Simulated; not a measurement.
PH2O: geometry relaxation

The run: geometry relaxation of PH2O, multiplicity 2. Method and program: PBE0/def2-SVP, UKS.

Figures and captions count atoms from 1; the log counts them from 0 in places.

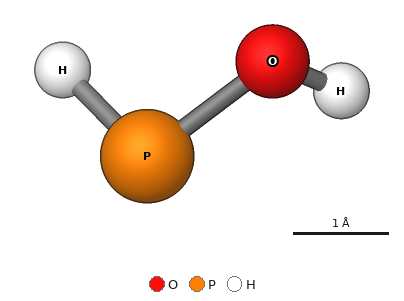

*The structure as given in the input (ball-and-stick view, seen at a tilt).*

The input:
```yaml
crystal:
  periodic: [false, false, false]
  atoms:
    - {symbol: O, position_ang: [-1.844500, 0.146900, 0.079200]}
    - {symbol: P, position_ang: [-0.622800, -0.370000, -0.935500]}
    - {symbol: H, position_ang: [-2.634300, 0.311800, -0.441900]}
    - {symbol: H, position_ang: [-0.483700, -1.722100, -0.492200]}
basis:
  gaussian:
    orbitals: def2-SVP
hamiltonian:
  xc: pbe0
relax: {}
magnetization:
  spin_polarized: true
  initial_magnetization: 1
```

Run on 1 thread of Arm Neoverse V1, 24 GiB of memory available, shared host.

Launched with:
```bash
dft run run.yaml --threads 1 --pin off --max-ram 3480MiB --events-out events.jsonl --progress --plain --runs-dir runs
```

Output:
```
The last accepted step is kept in runs//last_step.txt (removed where the run ends without a failure and the disk answers)
Functional definition: PBE0
  name "PBE0"
  parameter a = 0.25
  parameter kappa = 0.804
  parameter beta = 0.06672455060314922
  exchange = (1 - a)*pbe_x(kappa = kappa, mu = beta*pi^2/3) + a*exact_x
  correlation = pbe_c(beta = beta)
425 factors; integrals over basis functions are off by at most 3.0e-4 eV
mean field evaluation 1: about -11354.0420 eV, gradient 2.9e1 eV
mean field evaluation 2: about -11346.8053 eV, gradient 5.1e1 eV
mean field evaluation 4: about -11356.8954 eV, gradient 7.1e-1 eV
mean field evaluation 8: about -11356.8990 eV, gradient 1.3e-2 eV
mean field -11356.89899536 eV, -417.3583400968 hartree, gradient 3.8e-5 eV, S^2 0.755070; 0 other end points of the search recorded, 0 dependent functions left out
the calculation of the forces begins
reference -11356.89901039 eV, -417.3583406492 hartree; 13, 12 occupied and 29, 30 virtual orbitals, 425 factors
relax step   1: F+E_penalty+E_count = -11356.89899536 eV  Δ(F+E_penalty+E_count) = +0.000e0 eV  max|allowed force component| = 4.332e-1 eV/Å  Δτ_max = 0.0000 Å  (26 SCF iters, accepted)
these checks for a lower state are left out or cut short: starts, cluster_reference, orbital_swaps, neighbouring_geometries, increment
425 factors; integrals over basis functions are off by at most 3.0e-4 eV
mean field evaluation 16: about -11356.6205 eV, gradient 7.1e0 eV
mean field -11356.96373217 eV, -417.3607191308 hartree, gradient 2.4e-5 eV, S^2 0.754728; 0 other end points of the search recorded, 0 dependent functions left out
the calculation of the forces begins
reference -11356.96374726 eV, -417.3607196854 hartree; 13, 12 occupied and 29, 30 virtual orbitals, 425 factors
relax step   2: F+E_penalty+E_count = -11356.96373217 eV  Δ(F+E_penalty+E_count) = -6.474e-2 eV  max|allowed force component| = 1.129e0 eV/Å  Δτ_max = 0.1256 Å  (30 SCF iters, accepted)
these checks for a lower state are left out or cut short: starts, cluster_reference, orbital_swaps, neighbouring_geometries, increment
425 factors; integrals over basis functions are off by at most 3.0e-4 eV
mean field -11356.86754268 eV, -417.3571842322 hartree, gradient 2.1e-5 eV, S^2 0.754617; 0 other end points of the search recorded, 0 dependent functions left out
the calculation of the forces begins
reference -11356.86755816 eV, -417.3571848010 hartree; 13, 12 occupied and 29, 30 virtual orbitals, 425 factors
relax step   3: F+E_penalty+E_count = -11356.86754268 eV  Δ(F+E_penalty+E_count) = +9.619e-2 eV  max|allowed force component| = 2.568e0 eV/Å  Δτ_max = 0.1949 Å  (31 SCF iters, rejected (line search))
these checks for a lower state are left out or cut short: starts, cluster_reference, orbital_swaps, neighbouring_geometries, increment
425 factors; integrals over basis functions are off by at most 2.8e-4 eV
mean field evaluation 32: about -11357.0411 eV, gradient 1.0e-3 eV
mean field -11357.04112642 eV, -417.3635633169 hartree, gradient 2.3e-5 eV, S^2 0.754639; 0 other end points of the search recorded, 0 dependent functions left out
the calculation of the forces begins
reference -11357.04114141 eV, -417.3635638679 hartree; 13, 12 occupied and 29, 30 virtual orbitals, 425 factors
relax step   4: F+E_penalty+E_count = -11357.04112642 eV  Δ(F+E_penalty+E_count) = -7.739e-2 eV  max|allowed force component| = 7.105e-1 eV/Å  Δτ_max = 0.0975 Å  (28 SCF iters, accepted)
these checks for a lower state are left out or cut short: starts, cluster_reference, orbital_swaps, neighbouring_geometries, increment
425 factors; integrals over basis functions are off by at most 2.6e-4 eV
mean field -11357.08853438 eV, -417.3653055272 hartree, gradient 8.8e-6 eV, S^2 0.754587; 0 other end points of the search recorded, 0 dependent functions left out
the calculation of the forces begins
reference -11357.08854932 eV, -417.3653060763 hartree; 13, 12 occupied and 29, 30 virtual orbitals, 425 factors
relax step   5: F+E_penalty+E_count = -11357.08853438 eV  Δ(F+E_penalty+E_count) = -4.741e-2 eV  max|allowed force component| = 3.950e-1 eV/Å  Δτ_max = 0.1000 Å  (28 SCF iters, accepted)
these checks for a lower state are left out or cut short: starts, cluster_reference, orbital_swaps, neighbouring_geometries, increment
425 factors; integrals over basis functions are off by at most 2.4e-4 eV
mean field -11357.10391429 eV, -417.3658707286 hartree, gradient 2.1e-5 eV, S^2 0.754587; 0 other end points of the search recorded, 0 dependent functions left out
the calculation of the forces begins
reference -11357.10392923 eV, -417.3658712777 hartree; 13, 12 occupied and 29, 30 virtual orbitals, 425 factors
relax step   6: F+E_penalty+E_count = -11357.10391429 eV  Δ(F+E_penalty+E_count) = -1.538e-2 eV  max|allowed force component| = 3.605e-2 eV/Å  Δτ_max = 0.1073 Å  (28 SCF iters, accepted)
these checks for a lower state are left out or cut short: starts, cluster_reference, orbital_swaps, neighbouring_geometries, increment
425 factors; integrals over basis functions are off by at most 2.5e-4 eV
mean field -11357.10460312 eV, -417.3658960426 hartree, gradient 1.9e-5 eV, S^2 0.754583; 0 other end points of the search recorded, 0 dependent functions left out
the calculation of the forces begins
reference -11357.10461809 eV, -417.3658965929 hartree; 13, 12 occupied and 29, 30 virtual orbitals, 425 factors
relax step   7: F+E_penalty+E_count = -11357.10460312 eV  Δ(F+E_penalty+E_count) = -6.888e-4 eV  max|allowed force component| = 1.909e-2 eV/Å  Δτ_max = 0.0213 Å  (25 SCF iters, accepted)
these checks for a lower state are left out or cut short: starts, cluster_reference, orbital_swaps, neighbouring_geometries, increment
425 factors; integrals over basis functions are off by at most 2.5e-4 eV
mean field -11357.10463332 eV, -417.3658971524 hartree, gradient 1.9e-5 eV, S^2 0.754584; 0 other end points of the search recorded, 0 dependent functions left out
the calculation of the forces begins
reference -11357.10464829 eV, -417.3658977025 hartree; 13, 12 occupied and 29, 30 virtual orbitals, 425 factors
relax step   8: F+E_penalty+E_count = -11357.10463332 eV  Δ(F+E_penalty+E_count) = -3.020e-5 eV  max|allowed force component| = 1.094e-3 eV/Å  Δτ_max = 0.0022 Å  (23 SCF iters, accepted)
425 factors; integrals over basis functions are off by at most 2.5e-4 eV
mean field evaluation 64: about -11357.0359 eV, gradient 3.5e0 eV
```

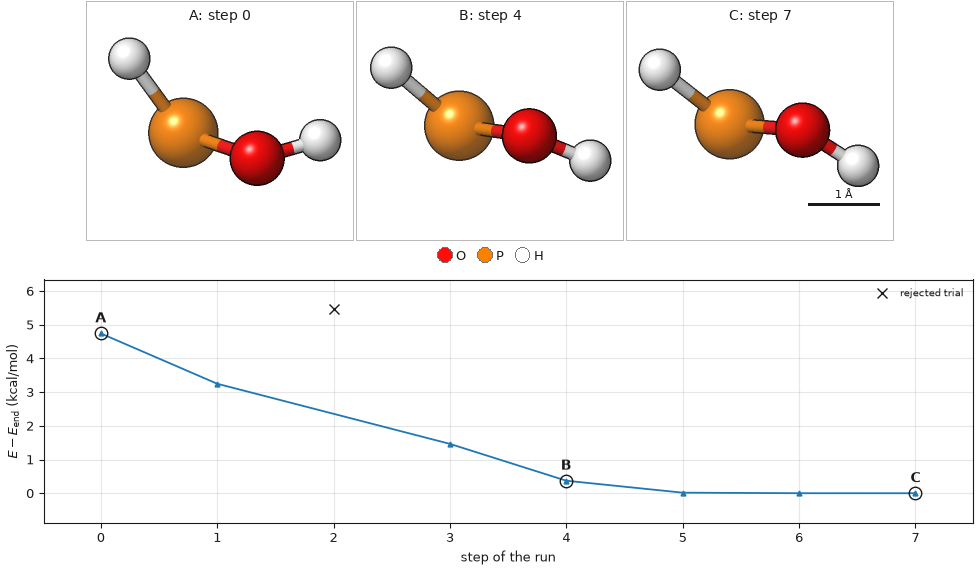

*Frames of the relaxation (ball-and-stick view, seen at a tilt) above the curves, on which the letters mark them (the first geometry is step 0 here and step 1 in the log).*

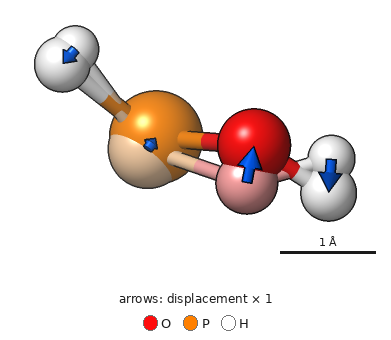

*Start (faint) and end (solid) with the displacements as blue arrows, at true length (ball-and-stick view, seen at a tilt). The two geometries are laid on each other by the best rigid fit.*

Over 7 geometry steps the energy falls by 4.74 kcal/mol. The largest force component goes from 0.43 to 0.0011 eV/Å. The line search rejected the trial step at point 2 (counted from 0) and went back. The largest move after the best rigid fit is that of O1, 0.41 Å. By element the largest moves are O 0.41 Å, H 0.36 Å, P 0.16 Å. Among the contacts that change: O1–H3 0.960 → 0.965 Å. Among the angles that change: O1–P2–H4 100.1° → 94.2°. (Atoms are counted from 1 in the order of the input.)

```
mean field -11357.10463332 eV, -417.3658971524 hartree, gradient 1.9e-5 eV, S^2 0.754584; 1 other end points of the search recorded, 0 dependent functions left out
the calculation of the forces begins
reference -11357.10464829 eV, -417.3658977025 hartree; 13, 12 occupied and 29, 30 virtual orbitals, 425 factors
Total energy: -11357.10464829 eV, -417.3658977025 hartree
Atom 0 at    -2.033685    -0.174994    -0.042488 Å, force     0.000567    -0.001094     0.000607 eV/Å
Atom 1 at    -0.738119    -0.448565    -1.053919 Å, force     0.000029     0.000804    -0.000728 eV/Å
Atom 2 at    -2.499408     0.619763    -0.330189 Å, force    -0.000148     0.000465    -0.000407 eV/Å
Atom 3 at    -0.314088    -1.629604    -0.363804 Å, force    -0.000448    -0.000174     0.000528 eV/Å
Dipole moment:    -0.077115     0.159803    -0.073988 e Å
```

Trajectory as extended XYZ (Å, eV, eV/Å), 8 frames, from step=1 to step=8:
```
4
Properties=species:S:1:pos:R:3:forces:R:3 step=1 energy=-11356.89899
O    -1.8445    0.1469    0.0792    0.2510  -0.4332  -0.0242
P    -0.6228   -0.3700   -0.9355   -0.0221   0.4078  -0.2189
H    -2.6343    0.3118   -0.4419   -0.2182   0.2499  -0.0367
H    -0.4837   -1.7221   -0.4922   -0.0107  -0.2244   0.2798
4
Properties=species:S:1:pos:R:3:forces:R:3 step=2 energy=-11356.96373
O    -1.8815    0.0270    0.0825   -1.0818   0.3033  -0.9656
P    -0.6609   -0.3869   -0.9830   -0.1256  -0.1420   0.0481
H    -2.6241    0.4359   -0.4394    1.1291  -0.3569   0.8606
H    -0.4189   -1.7094   -0.4505    0.0783   0.1956   0.0569
4
Properties=species:S:1:pos:R:3:forces:R:3 step=3 energy=-11356.86754 accepted=F
O    -1.9776   -0.1385    0.0477   -1.9420   2.5594  -1.8657
P    -0.7349   -0.4350   -1.0379    0.0716  -0.5650   0.3611
H    -2.5719    0.6206   -0.4053    2.0390  -2.5684   1.7166
H    -0.3010   -1.6805   -0.3949   -0.1686   0.5740  -0.2119
4
Properties=species:S:1:pos:R:3:forces:R:3 step=4 energy=-11357.04113
O    -1.9322   -0.0478    0.0458   -0.7105   0.2513  -0.3980
P    -0.6934   -0.4123   -1.0036    0.0271  -0.0972  -0.1372
H    -2.5940    0.5184   -0.4086    0.6961  -0.3441   0.4520
H    -0.3657   -1.6917   -0.4239   -0.0127   0.1900   0.0832
4
Properties=species:S:1:pos:R:3:forces:R:3 step=5 energy=-11357.08853
O    -1.9801   -0.1273    0.0087   -0.3950   0.3136  -0.2573
P    -0.7189   -0.4243   -1.0358    0.0581  -0.2030   0.0297
H    -2.5392    0.5718   -0.3749    0.2741  -0.2350   0.2736
H    -0.3471   -1.6536   -0.3884    0.0629   0.1244  -0.0461
4
Properties=species:S:1:pos:R:3:forces:R:3 step=6 energy=-11357.10391
O    -2.0468   -0.1841   -0.0532    0.0360   0.0006   0.0129
P    -0.7430   -0.4535   -1.0562    0.0010   0.0264  -0.0057
H    -2.4904    0.6303   -0.3212   -0.0060  -0.0238  -0.0138
H    -0.3051   -1.6261   -0.3598   -0.0310  -0.0031   0.0065
4
Properties=species:S:1:pos:R:3:forces:R:3 step=7 energy=-11357.10460
O    -2.0318   -0.1746   -0.0414   -0.0145   0.0174  -0.0069
P    -0.7376   -0.4475   -1.0544    0.0047  -0.0191   0.0112
H    -2.5000    0.6182   -0.3310    0.0028  -0.0058   0.0069
H    -0.3159   -1.6296   -0.3636    0.0069   0.0075  -0.0111
4
Properties=species:S:1:pos:R:3:forces:R:3 step=8 energy=-11357.10463
O    -2.0337   -0.1750   -0.0425    0.0006  -0.0011   0.0006
P    -0.7381   -0.4486   -1.0539    0.0000   0.0008  -0.0007
H    -2.4994    0.6198   -0.3302   -0.0001   0.0005  -0.0004
H    -0.3141   -1.6296   -0.3638   -0.0004  -0.0002   0.0005
```

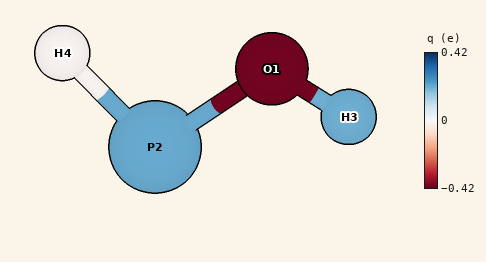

*Mulliken charges, as the colour of each atom (ball-and-stick view, seen at a tilt; atoms are numbered from 1 in the order of the input).*

By element: O −0.40, P +0.21 and H −0.01 to +0.20 e.

Key numbers:

- outcome: converged
- total energy: −417.365898 hartree
- basis functions: 42
- largest force: 0.001 eV/Å
- ⟨S²⟩: 0.755
- SCF solution under orbital rotations: stable
- dipole moment: 0.92 D
- wall time: 9.9 s
- peak memory: 0.11 GiB
